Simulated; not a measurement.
# CH$_{5}$BFLiSi: what the fields show

Input file:

```
crystal:
  periodic: [false, false, false]
  atoms:
    - {symbol: C, position_ang: [-2.418807, -1.157495, 0.531623]}
    - {symbol: B, position_ang: [-1.925431, -2.516219, 0.829383]}
    - {symbol: F, position_ang: [-0.113754, 0.032666, -0.379454]}
    - {symbol: Li, position_ang: [-0.267380, -1.109109, 1.017229]}
    - {symbol: Si, position_ang: [-1.794068, -0.039241, -0.749261]}
    - {symbol: H, position_ang: [-3.392302, -0.866696, 0.950482]}
    - {symbol: H, position_ang: [-0.773543, -2.844991, 0.475014]}
    - {symbol: H, position_ang: [-2.490518, -3.335595, 1.520251]}
    - {symbol: H, position_ang: [-1.752601, -0.463717, -2.178542]}
    - {symbol: H, position_ang: [-2.275507, 1.371082, -0.680605]}
basis:
  gaussian: {orbitals: def2-TZVPD}
magnetization: {spin_polarized: false}
hamiltonian: {xc: {name: PBE0}}
output: {forces: true, orbitals: {seedname: orbitals}}
```

Launched as:

```sh
dft run input.yaml --threads 2 --pin off --max-ram 4350MiB --events-out events.jsonl --progress --plain --runs-dir runs
```

Geometry: PBE0-D3(BJ)/def2-SVP.

Level of theory: isolated molecule in a Gaussian basis; Kohn-Sham density functional theory, functional PBE0.

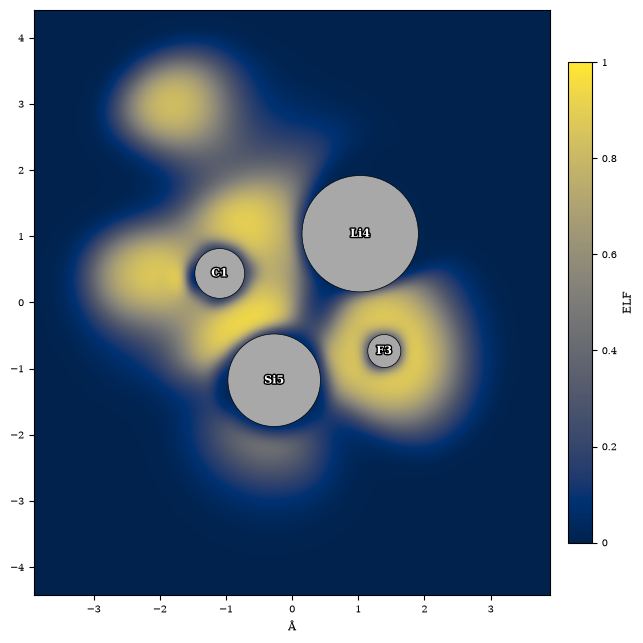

Figure 1. ELF on the plane of atoms C1, Li4 and Si5. Grey discs cover the atomic cores.

Q: Interpret the plot.

A: The plane passes through C, F, Li and Si nuclei. Si–F (1.72 Å): the ELF peaks at about 0.85 in the valence shell of F, 0.6 Å from its nucleus, and is about 0.55 at the midpoint. Li–F (1.81 Å): the ELF peaks at about 0.85 in the valence shell of F, 0.5 Å from its nucleus, and falls to about 0.05 next to Li: a closed-shell, largely ionic contact. C–Si (1.81 Å): the ELF peaks at about 0.95 between the atoms (a covalent bond). C–Li (2.21 Å): the ELF peaks at about 0.75 in the valence shell of C, 0.8 Å from its nucleus, and is about 0.65 at the midpoint. Li–Si (2.57 Å): the ELF is about 0.15 at the midpoint.

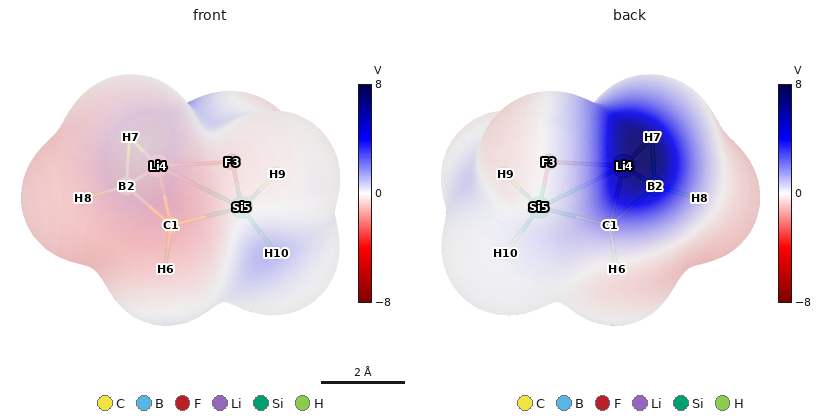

Figure 2. The electrostatic potential painted on the density surface at 0.001 e/bohr³, seen from the front and from behind; red is negative and blue positive.

Q: Describe the electrostatic potential map.

A: The most negative region (about −1.0 V, or −23 kcal/mol for a unit charge) lies over C1, the most positive (about +7.2 V, or +166 kcal/mol for a unit charge) over Li4.

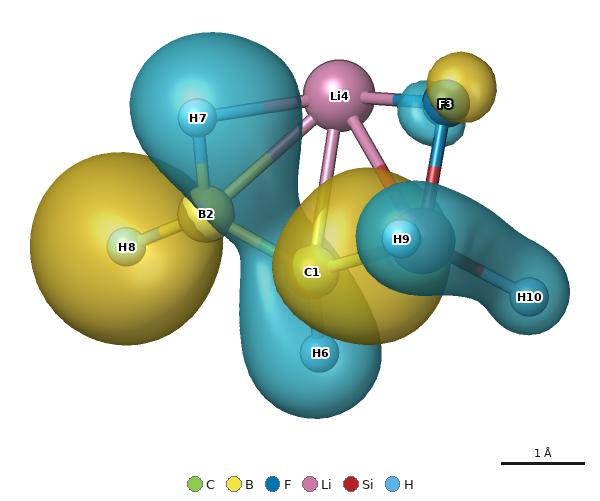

Figure 3. The HOMO−1 at ±0.08 Å⁻³ᐟ² (yellow and cyan are the two phases), seen at a tilt.

Q: Describe this orbital and give its energy.

A: By Hirshfeld shares it lies mainly on B2 (about 25 %), H8 (about 20 %), C1 (about 20 %), Si5 (about 10 %) and H7 (about 10 %). Its energy is −8.15 eV.

Run time: the run behind this (10 atoms in its input) needed 14 s (wall time) on 2 threads of Intel Xeon at 2.5 GHz (Skylake/Cascade Lake). The host was shared with other jobs. The program was a development build.
